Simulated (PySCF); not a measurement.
**C6H7BF2: runs on many settings**

Which settings matter for C6H7BF2 (`FB(F)C1=CCC=CC1`)?

Computed with PySCF 2.14.0, with density-fitted response routines of our own, on a single molecule in the gas phase. Atoms count from 0, in the outputs and in this text.

### 1 Starting geometry

16 atoms, charge 0, multiplicity 1; geometry from: GFN2-xTB.

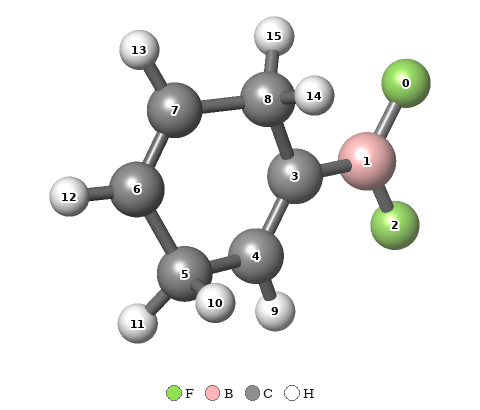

The starting geometry (fluorine green, boron pink, carbon grey, hydrogen white), atoms numbered.

### 2 NMR shieldings: PBE0/pcSseg-1

The job: settings as JSON, then the geometry in Å.

```
{"job": {"kind": "nmr", "xc": "PBE0", "basis": "pcSseg-1"}, "charge": 0, "multiplicity": 1}
F      3.314951     0.633823    -0.191679
B      2.451805    -0.363202    -0.086847
F      3.014818    -1.560260    -0.132007
C      0.927954    -0.154277     0.067731
C      0.090871    -1.197704     0.140833
C     -1.389840    -1.055902     0.256094
C     -1.849236     0.263821    -0.288697
C     -1.044227     1.309249    -0.350940
C      0.375777     1.252155     0.122101
H      0.482995    -2.204267     0.100882
H     -1.672436    -1.131814     1.313940
H     -1.887371    -1.880187    -0.261216
H     -2.870154     0.314730    -0.636842
H     -1.383585     2.253580    -0.749977
H      0.426357     1.609938     1.157624
H      1.003724     1.919261    -0.472410
```

Method: GIAO PBE0/pcSseg-1 NMR shielding, non-relativistic, gas phase.

The run is started by

```bash
$ OMP_NUM_THREADS=1 python probes_run.py task.json out
```

One launch serves the whole session: the jobs run in the order shown.

The log of the run:

```text
coarse grid: 14120 points
cycle   1  E = -456.7960908152  dE =  1.311e+00  |g| = 6.655e-01  |ddm| = 3.726e+00
cycle   2  E = -456.7568020110  dE =  3.929e-02  |g| = 8.747e-01  |ddm| = 9.357e-01
cycle   3  E = -456.8776981825  dE = -1.209e-01  |g| = 5.502e-02  |ddm| = 5.116e-01
cycle   4  E = -456.8781463410  dE = -4.482e-04  |g| = 3.103e-02  |ddm| = 7.050e-02
cycle   5  E = -456.8783585678  dE = -2.122e-04  |g| = 7.006e-03  |ddm| = 3.169e-02
cycle   6  E = -456.8783666954  dE = -8.128e-06  |g| = 3.557e-03  |ddm| = 8.237e-03
cycle   7  E = -456.8783699561  dE = -3.261e-06  |g| = 4.618e-04  |ddm| = 3.424e-03
final grid: 139272 points
cycle   8  E = -456.9409937183  dE = -6.640e-05  |g| = 7.729e-03  |ddm| = 3.413e-02
cycle   9  E = -456.9409883101  dE =  5.408e-06  |g| = 9.038e-03  |ddm| = 1.475e-02
cycle  10  E = -456.9410090348  dE = -2.072e-05  |g| = 9.395e-04  |ddm| = 8.490e-03
cycle  11  E = -456.9410091924  dE = -1.576e-07  |g| = 5.206e-04  |ddm| = 1.299e-03
cycle  12  E = -456.9410092630  dE = -7.063e-08  |g| = 7.515e-05  |ddm| = 4.957e-04
cycle  13  E = -456.9410092640  dE = -9.284e-10  |g| = 3.906e-05  |ddm| = 8.647e-05
cycle  14  E = -456.9410092643  dE = -3.076e-10  |g| = 5.908e-06  |ddm| = 3.049e-05
converged SCF energy = -456.9410092643

GIAO shielding tensors (ppm)
atom      isotropic    diamagn.    paramagn.     s11        s22        s33       span
  0 F      260.814     467.520    -206.706    102.862    298.674    380.905    278.043
  1 B       77.224     195.169    -117.945     65.017     78.910     87.746     22.730
  2 F      267.794     468.043    -200.249    105.590    314.545    383.248    277.658
  3 C       53.642     258.778    -205.136    -51.124     39.887    172.163    223.287
  4 C       24.558     255.013    -230.456   -105.535     19.610    159.597    265.132
  5 C      154.046     248.617     -94.571    132.919    161.469    167.752     34.833
  6 C       55.818     254.878    -199.060    -58.060     64.573    160.940    219.000
  7 C       51.927     254.572    -202.645    -62.860     56.998    161.644    224.504
  8 C      156.198     246.789     -90.591    136.388    164.141    168.064     31.675
  9 H       24.233      32.113      -7.880     21.843     22.564     28.293      6.450
 10 H       28.770      28.851      -0.081     25.168     25.878     35.264     10.097
 11 H       28.700      29.398      -0.698     24.100     27.815     34.186     10.086
 12 H       25.666      30.104      -4.439     23.364     25.870     27.763      4.399
 13 H       25.474      30.240      -4.766     23.213     25.735     27.473      4.260
 14 H       28.988      29.238      -0.251     24.925     26.676     35.362     10.437
 15 H       28.648      30.441      -1.793     23.242     29.317     33.386     10.144
```

It took 29 s on 1 thread of Arm Neoverse V2, shared host; peak memory 0.84 GiB.

The references, computed at this level on geometries of the same kind, shield at (ppm): 1H TMS 31.72, 13C TMS 186.9, 19F CFCl3 170.9, 11B BF3·OEt2 100.1. Their shielding less the atom's gives the shift. The references are single molecules in the gas phase, so shifts against H2O, NH3, PH3, H3PO4 or CFCl3 are not on the usual liquid scales and can be off by tens of ppm. Atoms listed in one row are averaged.

| atoms | environment | σ (ppm) | δ (ppm) | δ scaled to CDCl3 |
| --- | --- | --- | --- | --- |
| C4 | alkene CH | 24.6 | 162.4 | 156.6 |
| C7 | alkene CH | 51.9 | 135.0 | 129.8 |
| C3 | fully substituted alkene carbon | 53.6 | 133.3 | 128.2 |
| C6 | alkene CH | 55.8 | 131.1 | 126.0 |
| C5 | allylic sp3 CH2 | 154.0 | 32.9 | 30.2 |
| C8 | allylic sp3 CH2 | 156.2 | 30.7 | 28.1 |
| H9 | hydrogen on an alkene CH | 24.23 | 7.48 | 7.16 |
| H13 | hydrogen on an alkene CH | 25.47 | 6.24 | 5.99 |
| H12 | hydrogen on an alkene CH | 25.67 | 6.05 | 5.81 |
| H10, H11 | hydrogen on an allylic sp3 CH2 | 28.74 | 2.98 | 2.92 |
| H14, H15 | hydrogen on an allylic sp3 CH2 | 28.82 | 2.90 | 2.84 |
| F0, F2 | fluorine bonded to B | 264.3 | -93.4 | – |
| B1 | boron bonded to C, 2 F | 77.2 | 22.8 | – |

The scaled column applies a straight-line fit of computed shieldings to shifts measured in CDCl3, and one for carbons that bear F (root-mean-square error 0.16 ppm for H, 1.9 ppm for C).

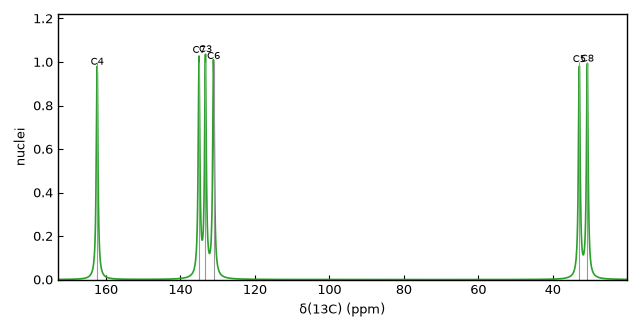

13C lines at the computed shifts, without couplings. Lines are broadened to a width of 0.53 ppm (Lorentzian).

Charges from the same density, by scheme (e):

| atoms | Mulliken | IAO | Hirshfeld | ESP fit |
| --- | --- | --- | --- | --- |
| F0, F2 | -0.29 | -0.32 | -0.14 | -0.28 |
| B1 | 0.77 | 0.70 | 0.30 | 0.63 |
| C3 | -0.43 | -0.20 | -0.09 | -0.21 |
| C4 | -0.11 | -0.08 | -0.01 | -0.15 |
| C5 | -0.11 | -0.28 | -0.07 | 0.12 |
| C6 | -0.18 | -0.16 | -0.05 | -0.23 |
| C7 | -0.16 | -0.15 | -0.05 | -0.20 |
| C8 | -0.09 | -0.27 | -0.07 | 0.10 |

Hirshfeld charges:

F0 -0.14; B1 0.30; F2 -0.14; C3 -0.09; C4 -0.01; C5 -0.07; C6 -0.05; C7 -0.05; C8 -0.07; H9 0.05; H10 0.05; H11 0.05; H12 0.05; H13 0.05; H14 0.05; H15 0.04

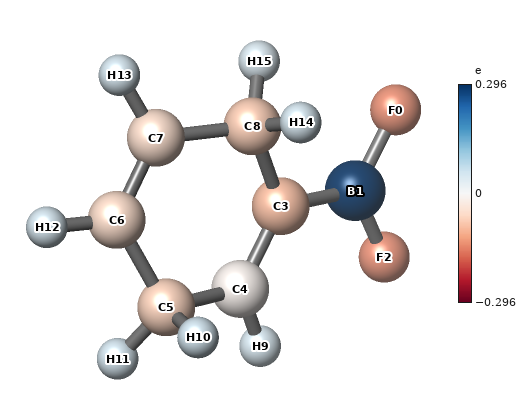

Hirshfeld charges, as colours on the atoms.

Mayer bond orders: F0–B1 1.11, B1–F2 1.11, B1–C3 0.97, C3–C4 1.84, C4–C5 1.05, C5–C6 1.04, C6–C7 1.93, C7–C8 1.05, C8–C3 1.03.

Ring of atoms C3, C4, C5, C6, C7, C8: NICS(0) 0.8, NICS(1) -2.1, NICS(1)zz -0.7 ppm (means of both faces; NICS(1) differs between them: -4.0 and -0.3).

Orbitals, density, ELF and potential are computed afterwards from the orbital file.

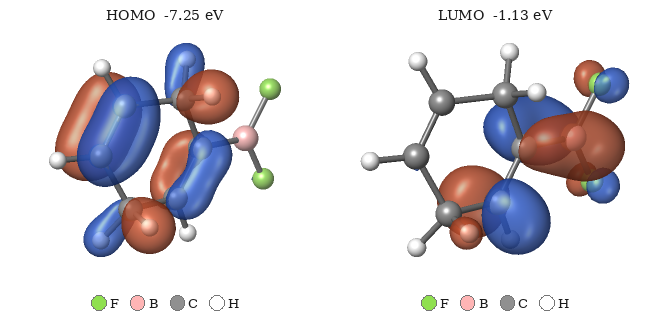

Frontier orbitals at PBE0/pcSseg-1; each surface holds 70 % of the orbital's density, blue and red mark the sign.

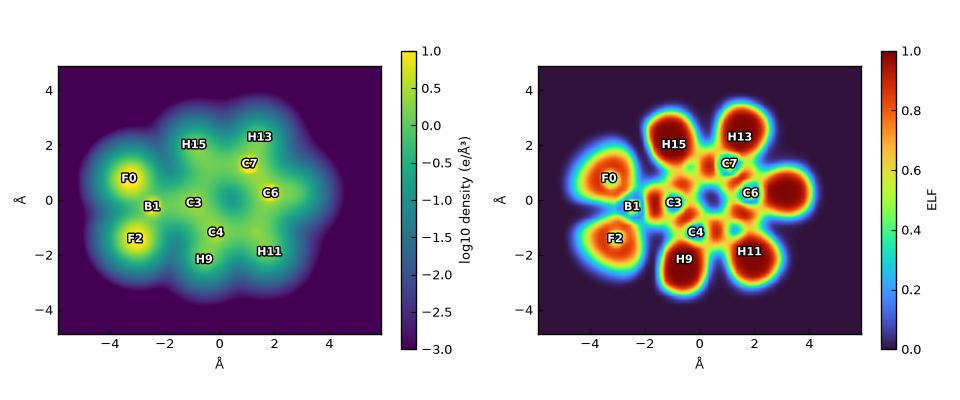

Density (left) and ELF (right) in a plane through or near 11 of the atoms.

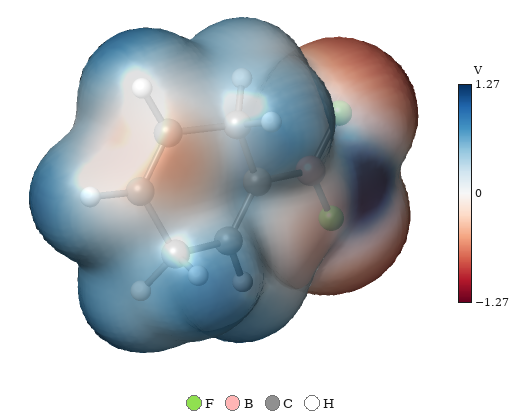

Electrostatic potential on the surface of density 0.002 e/bohr³; red is low, blue high. It runs from -0.90 V near F2 to 1.27 V near B1.

### 3 Ultraviolet spectrum: PBE0/def2-SVPD

Settings changed since step 2:

```diff
@@ -1,2 +1,2 @@
-{"job": {"kind": "nmr", "xc": "PBE0", "basis": "pcSseg-1"}, "charge": 0, "multiplicity": 1}
+{"job": {"kind": "uv", "xc": "PBE0", "basis": "def2-SVPD", "nstates": 6, "ntriplets": 2}, "charge": 0, "multiplicity": 1}
 F      3.314951     0.633823    -0.191679
```

With the program's defaults for keys left out, this is: TDDFT PBE0/def2-SVPD, vertical, gas phase, core orbitals frozen in the response.

The log of the run:

```text
coarse grid: 14120 points
cycle   1  E = -456.5310081829  dE =  1.239e+00  |g| = 6.218e-01  |ddm| = 8.625e+00
cycle   2  E = -456.4905698323  dE =  4.044e-02  |g| = 8.192e-01  |ddm| = 2.666e+00
cycle   3  E = -456.6081136461  dE = -1.175e-01  |g| = 5.359e-02  |ddm| = 1.259e+00
cycle   4  E = -456.6085311364  dE = -4.175e-04  |g| = 2.957e-02  |ddm| = 1.574e-01
cycle   5  E = -456.6087336332  dE = -2.025e-04  |g| = 7.098e-03  |ddm| = 9.784e-02
cycle   6  E = -456.6087434892  dE = -9.856e-06  |g| = 2.909e-03  |ddm| = 2.453e-02
final grid: 139272 points
cycle   7  E = -456.6719971171  dE = -5.657e-05  |g| = 7.819e-03  |ddm| = 2.038e-01
cycle   8  E = -456.6719796426  dE =  1.747e-05  |g| = 1.130e-02  |ddm| = 5.038e-02
cycle   9  E = -456.6720126917  dE = -3.305e-05  |g| = 1.901e-03  |ddm| = 2.734e-02
cycle  10  E = -456.6720136173  dE = -9.256e-07  |g| = 3.740e-04  |ddm| = 4.388e-03
cycle  11  E = -456.6720136522  dE = -3.489e-08  |g| = 8.540e-05  |ddm| = 1.564e-03
cycle  12  E = -456.6720136533  dE = -1.086e-09  |g| = 5.401e-05  |ddm| = 2.700e-04
cycle  13  E = -456.6720136540  dE = -7.165e-10  |g| = 4.914e-06  |ddm| = 1.209e-04
converged SCF energy = -456.6720136540

Static polarisability (au): isotropic 78.967, principal 56.455 80.747 99.700

Singlet excitations
state   eV       nm        f      main configurations
  1   4.9523    250.4   0.01243   H->L 0.96
  2   6.0590    204.6   0.10211   H-1->L 0.80, H->L+1 0.15
  3   6.3748    194.5   0.00600   H-2->L 0.97
  4   6.5825    188.4   0.00625   H->L+2 0.85
  5   6.7815    182.8   0.15465   H-1->L+1 0.42, H->L+1 0.40, H-1->L 0.08
  6   7.1492    173.4   0.00686   H-1->L+2 0.72, H->L+3 0.16

Triplet excitations (Tamm-Dancoff, eV): 3.7032 4.3550
```

Run time: 50 s. Hardware: 1 thread of Arm Neoverse V2, shared host; peak memory 0.98 GiB.

Frontier orbitals and where they lie:

| orbital | eV | atoms |
| --- | --- | --- |
| HOMO−3 | -10.02 | C3 14 %, C8 13 %, C5 12 % |
| HOMO−2 | -9.09 | C3 15 %, C8 14 %, C7 12 % |
| HOMO−1 | -7.93 | C3 29 %, C4 26 %, C7 11 % |
| HOMO | -7.25 | C6 25 %, C7 25 %, C8 9 % |
| LUMO | -1.19 | C4 29 %, C3 21 %, B1 20 % |
| LUMO+1 | 0.29 | C7 29 %, C6 29 %, C8 8 % |
| LUMO+2 | 0.40 | B1 34 %, C4 7 %, C5 7 % |

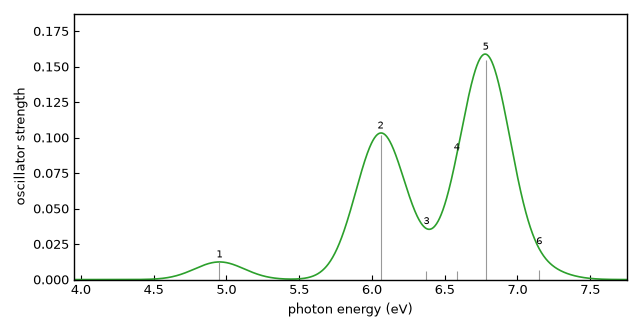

Absorption spectrum from the 6 singlet states computed; above the last one it falls off for lack of states. Lines are broadened to a width of 0.40 eV (Gaussian).

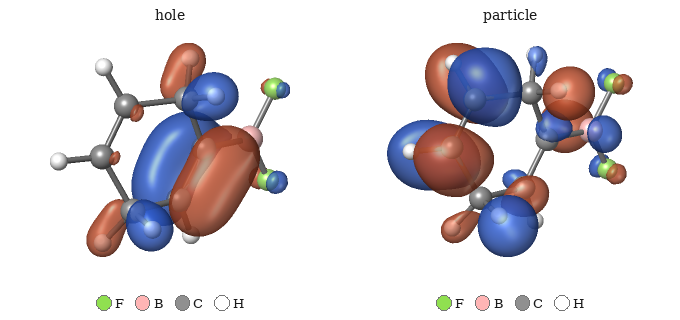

Leading natural transition orbitals of singlet state 5: the electron leaves the hole (left) for the particle orbital (right).

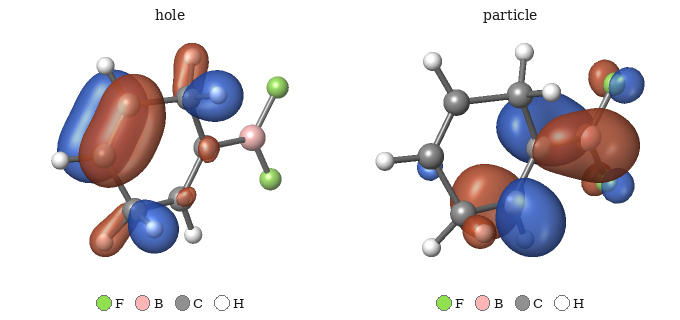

Leading natural transition orbitals of singlet state 1: the electron leaves the hole (left) for the particle orbital (right).

Further results of this job:

| property | computed |
| --- | --- |
| dipole moment (D) | 2.61 |
| polarisability (Å³) | 11.70 |
| HOMO–LUMO gap (eV) | 6.06 |
| −ε(HOMO) (eV) | 7.25 |

### 4 NMR shieldings: BP86/pcSseg-1

Settings changed since step 3:

```diff
@@ -1,2 +1,2 @@
-{"job": {"kind": "uv", "xc": "PBE0", "basis": "def2-SVPD", "nstates": 6, "ntriplets": 2}, "charge": 0, "multiplicity": 1}
+{"job": {"kind": "nmr", "xc": "BP86", "basis": "pcSseg-1", "pop": true, "scf": {"guess": "1e", "max_cycle": 100}}, "charge": 0, "multiplicity": 1}
 F      3.314951     0.633823    -0.191679
```

Level: GIAO BP86/pcSseg-1 NMR shielding, non-relativistic, gas phase.

The log of the run:

```text
final grid: 139272 points
cycle   1  E = -190.7641226672  dE =  1.554e+02  |g| = 1.859e+01  |ddm| = 2.125e+02
cycle   2  E = -0.4663522309  dE =  1.903e+02  |g| = 2.599e+01  |ddm| = 2.132e+02
cycle   3  E = -385.8987142616  dE = -3.854e+02  |g| = 1.261e+01  |ddm| = 2.824e+01
cycle   4  E = -424.6621177979  dE = -3.876e+01  |g| = 7.936e+00  |ddm| = 2.986e+01
cycle   5  E = -423.3847102791  dE =  1.277e+00  |g| = 1.058e+01  |ddm| = 3.527e+01
cycle   6  E = -450.7317168371  dE = -2.735e+01  |g| = 3.953e+00  |ddm| = 2.868e+01
cycle   7  E = -446.3358785314  dE =  4.396e+00  |g| = 5.937e+00  |ddm| = 1.536e+01
cycle   8  E = -457.0914974925  dE = -1.076e+01  |g| = 1.303e+00  |ddm| = 1.259e+01
cycle   9  E = -456.7222841275  dE =  3.692e-01  |g| = 1.972e+00  |ddm| = 2.320e+00
cycle  10  E = -457.4086377097  dE = -6.864e-01  |g| = 3.294e-01  |ddm| = 1.402e+00
cycle  11  E = -457.4219655775  dE = -1.333e-02  |g| = 2.403e-01  |ddm| = 4.490e-01
cycle  12  E = -457.4360030776  dE = -1.404e-02  |g| = 7.051e-02  |ddm| = 2.651e-01
cycle  13  E = -457.4371295238  dE = -1.126e-03  |g| = 3.044e-02  |ddm| = 1.081e-01
cycle  14  E = -457.4373579461  dE = -2.284e-04  |g| = 1.276e-02  |ddm| = 4.047e-02
cycle  15  E = -457.4373973160  dE = -3.937e-05  |g| = 4.601e-03  |ddm| = 1.566e-02
cycle  16  E = -457.4374023987  dE = -5.083e-06  |g| = 9.031e-04  |ddm| = 4.556e-03
cycle  17  E = -457.4374026045  dE = -2.059e-07  |g| = 3.231e-04  |ddm| = 1.301e-03
cycle  18  E = -457.4374026271  dE = -2.252e-08  |g| = 4.641e-05  |ddm| = 2.464e-04
cycle  19  E = -457.4374026276  dE = -4.981e-10  |g| = 1.672e-05  |ddm| = 7.729e-05
converged SCF energy = -457.4374026276

GIAO shielding tensors (ppm)
atom      isotropic    diamagn.    paramagn.     s11        s22        s33       span
  0 F      244.047     468.126    -224.079     82.953    277.085    372.103    289.149
  1 B       73.392     195.809    -122.417     63.458     74.648     82.069     18.610
  2 F      251.913     468.767    -216.853     86.490    295.498    373.752    287.262
  3 C       48.958     258.598    -209.641    -48.751     30.286    165.338    214.089
  4 C       23.010     255.400    -232.389    -99.133     15.483    152.681    251.814
  5 C      146.883     250.168    -103.285    124.391    155.372    160.887     36.496
  6 C       52.811     254.842    -202.031    -54.585     58.617    154.401    208.986
  7 C       48.984     254.561    -205.577    -59.434     51.244    155.141    214.575
  8 C      148.940     248.669     -99.729    127.744    158.125    160.951     33.207
  9 H       24.312      32.378      -8.066     21.993     22.785     28.156      6.163
 10 H       28.623      29.052      -0.429     25.140     25.966     34.762      9.622
 11 H       28.570      29.324      -0.754     24.247     27.927     33.536      9.290
 12 H       25.716      30.169      -4.454     23.627     25.944     27.576      3.949
 13 H       25.521      30.335      -4.814     23.477     25.719     27.365      3.888
 14 H       28.863      29.515      -0.652     24.965     26.778     34.845      9.880
 15 H       28.528      30.520      -1.992     23.422     29.403     32.760      9.338
```

Wall time 47 s (1 thread of Arm Neoverse V2, shared host); peak memory 0.81 GiB.

Despite a poor start guess, the SCF converged in 19 cycles.

Key values: δ C4 159.3, C3 133.4, C7 133.3, C6 129.5, H9 7.40, H13 6.19 ppm.

### 5 Nuclear shieldings: BLYP/ANO-RCC-VDZP

Settings changed since step 4:

```diff
@@ -1,2 +1,2 @@
-{"job": {"kind": "nmr", "xc": "BP86", "basis": "pcSseg-1", "pop": true, "scf": {"guess": "1e", "max_cycle": 100}}, "charge": 0, "multiplicity": 1}
+{"job": {"kind": "nmr", "xc": "BLYP", "basis": "ANO-RCC-VDZP", "pop": false, "scf": {"guess": "sap", "level_shift": 0.2}}, "charge": 0, "multiplicity": 1}
 F      3.314951     0.633823    -0.191679
```

With the program's defaults for keys left out, this is: GIAO BLYP/ANO-RCC-VDZP NMR shielding, non-relativistic, gas phase.

The log of the run:

```text
final grid: 139272 points
cycle   1  E = -335.1185208911  dE =  1.106e+02  |g| = 1.235e+01  |ddm| = 2.351e+01
cycle   2  E = -220.9680082316  dE =  1.142e+02  |g| = 1.846e+01  |ddm| = 2.963e+01
cycle   3  E = -353.2840057200  dE = -1.323e+02  |g| = 1.097e+01  |ddm| = 1.853e+01
cycle   4  E = -426.5767784324  dE = -7.329e+01  |g| = 8.412e+00  |ddm| = 1.694e+01
cycle   5  E = -414.9944004958  dE =  1.158e+01  |g| = 9.527e+00  |ddm| = 1.391e+01
cycle   6  E = -436.4791035206  dE = -2.148e+01  |g| = 7.889e+00  |ddm| = 6.073e+00
cycle   7  E = -442.7994485598  dE = -6.320e+00  |g| = 6.636e+00  |ddm| = 3.400e+00
cycle   8  E = -451.2922397735  dE = -8.493e+00  |g| = 4.373e+00  |ddm| = 7.614e+00
cycle   9  E = -454.1881840681  dE = -2.896e+00  |g| = 3.272e+00  |ddm| = 3.472e+00
cycle  10  E = -455.4609118100  dE = -1.273e+00  |g| = 2.730e+00  |ddm| = 2.408e+00
cycle  11  E = -457.0242967926  dE = -1.563e+00  |g| = 1.173e+00  |ddm| = 3.001e+00
cycle  12  E = -457.3788537227  dE = -3.546e-01  |g| = 6.225e-01  |ddm| = 1.991e+00
cycle  13  E = -457.4751692807  dE = -9.632e-02  |g| = 1.676e-01  |ddm| = 6.339e-01
cycle  14  E = -457.4830118532  dE = -7.843e-03  |g| = 5.810e-02  |ddm| = 2.252e-01
cycle  15  E = -457.4839580255  dE = -9.462e-04  |g| = 2.514e-02  |ddm| = 9.636e-02
cycle  16  E = -457.4841368852  dE = -1.789e-04  |g| = 8.388e-03  |ddm| = 4.056e-02
cycle  17  E = -457.4841587058  dE = -2.182e-05  |g| = 3.080e-03  |ddm| = 1.717e-02
cycle  18  E = -457.4841624058  dE = -3.700e-06  |g| = 1.380e-03  |ddm| = 7.315e-03
cycle  19  E = -457.4841632454  dE = -8.396e-07  |g| = 7.672e-04  |ddm| = 3.598e-03
cycle  20  E = -457.4841635105  dE = -2.651e-07  |g| = 2.738e-04  |ddm| = 1.752e-03
cycle  21  E = -457.4841635615  dE = -5.095e-08  |g| = 1.291e-04  |ddm| = 8.318e-04
cycle  22  E = -457.4841635755  dE = -1.400e-08  |g| = 5.392e-05  |ddm| = 4.198e-04
cycle  23  E = -457.4841635787  dE = -3.272e-09  |g| = 4.438e-05  |ddm| = 2.189e-04
cycle  24  E = -457.4841635799  dE = -1.196e-09  |g| = 2.408e-05  |ddm| = 1.132e-04
cycle  25  E = -457.4841635803  dE = -3.870e-10  |g| = 9.364e-06  |ddm| = 5.972e-05
level shift removed, Fock matrix diagonalised once more
converged SCF energy = -457.4841635803

GIAO shielding tensors (ppm)
atom      isotropic    diamagn.    paramagn.     s11        s22        s33       span
  0 F      272.220     468.264    -196.044    133.882    286.199    396.581    262.699
  1 B       76.592     203.227    -126.636     65.817     79.122     84.836     19.020
  2 F      280.673     468.261    -187.587    138.577    302.734    400.709    262.132
  3 C       54.392     252.451    -198.059    -37.778     32.881    168.071    205.849
  4 C       28.330     251.895    -223.565    -89.255     20.403    153.843    243.098
  5 C      149.431     245.575     -96.144    129.757    157.338    161.198     31.440
  6 C       59.632     249.101    -189.469    -39.932     62.491    156.337    196.269
  7 C       56.069     249.498    -193.428    -44.829     55.853    157.184    202.013
  8 C      150.680     246.178     -95.498    131.241    159.534    161.266     30.025
  9 H       24.271      33.209      -8.937     21.475     23.021     28.318      6.843
 10 H       28.730      30.417      -1.687     25.128     26.565     34.498      9.370
 11 H       28.706      29.764      -1.058     24.492     28.438     33.189      8.697
 12 H       25.773      29.893      -4.120     24.125     25.415     27.779      3.654
 13 H       25.576      30.374      -4.798     24.006     25.097     27.626      3.620
 14 H       28.951      31.662      -2.711     24.924     27.365     34.564      9.640
 15 H       28.650      31.788      -3.139     23.696     29.857     32.395      8.699
```

Wall time 2.7 min (1 thread of Arm Neoverse V2, shared host); peak memory 0.74 GiB.

This run: δ C4 153.7, C3 127.6, C7 125.9, C6 122.4, H9 7.58, H13 6.28 ppm.

[end of part 1 of 2]
